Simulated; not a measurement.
# Run report: C2H9InP, single-point calculation

C2H9InP, multiplicity 2, computed with r2SCAN/def2-SVP, UKS, core potentials def2-SVP.

The geometry was optimised with wB97X-V/def2-SVP.

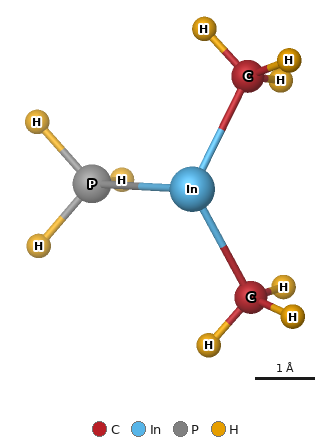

Figure 1. The input geometry (ball-and-stick view, seen at a tilt). Sticks mark near contacts. Bond lengths as drawn: C–H 1.10 Å, C–In 2.20 Å, H–P 1.42 Å and In–P 2.96 Å.

The input
```yaml
crystal:
  periodic: [false, false, false]
  atoms:
    - {symbol: C, position_ang: [-0.723630, 0.990458, -1.990204]}
    - {symbol: In, position_ang: [0.467608, -0.144334, -0.526402]}
    - {symbol: C, position_ang: [0.115772, -2.310237, -0.340462]}
    - {symbol: P, position_ang: [-1.389664, 0.491727, 1.690857]}
    - {symbol: H, position_ang: [-0.223422, 0.970986, -2.973010]}
    - {symbol: H, position_ang: [-0.840822, 2.044601, -1.691467]}
    - {symbol: H, position_ang: [-1.723320, 0.536529, -2.104471]}
    - {symbol: H, position_ang: [0.360320, -2.678181, 0.668997]}
    - {symbol: H, position_ang: [0.749192, -2.853932, -1.061345]}
    - {symbol: H, position_ang: [-0.939126, -2.547171, -0.563046]}
    - {symbol: H, position_ang: [-1.566351, 1.849818, 2.059563]}
    - {symbol: H, position_ang: [-2.764996, 0.137158, 1.686398]}
    - {symbol: H, position_ang: [-1.092430, -0.000222, 2.987471]}
basis:
  gaussian:
    orbitals: def2-SVP
magnetization:
  spin_polarized: true
  initial_magnetization: 1
hamiltonian:
  xc: r2scan
```

Hardware: 8 threads of AMD EPYC (Zen 5), 32 GiB of memory available, shared host.

Launched with:
```bash
dft run run.yaml --threads 8 --pin off --max-ram 17400MiB --events-out events.jsonl --progress --plain --runs-dir runs
```

Log
```
Functional definition: r2SCAN
  name "r2SCAN"
  parameter k0 = 0.174
  parameter k1 = 0.065
  parameter a1 = 4.9479
  exchange = r2scan_x(k0 = k0, k1 = k1, a1 = a1)
  correlation = r2scan_c
1361 factors; their error is unknown
mean field evaluation 1: about -16663.2150 eV, gradient 5.1e1 eV
mean field evaluation 2: about -16631.3376 eV, gradient 7.6e1 eV
mean field evaluation 4: about -16677.0917 eV, gradient 5.2e0 eV
mean field evaluation 8: about -16677.2815 eV, gradient 9.4e-2 eV
mean field evaluation 16: about -16677.2520 eV, gradient 7.7e-4 eV
mean field -16677.25201054 eV, -612.8777071399 hartree, gradient 8.1e-5 eV, S^2 0.752875; 0 other end points of the search recorded, 0 dependent functions left out
reference -16677.25202886 eV, -612.8777078132 hartree; 29, 28 occupied and 88, 89 virtual orbitals, 1361 factors
Total energy: -16677.25202886 eV, -612.8777078132 hartree
```

Results in brief

- outcome: converged
- total energy: −612.877708 hartree
- basis functions: 117
- ⟨S²⟩: 0.753
- SCF solution under orbital rotations: stable
- wall time: 1.1 s (CPU time 6.9 s)
- peak memory: 0.3 GiB
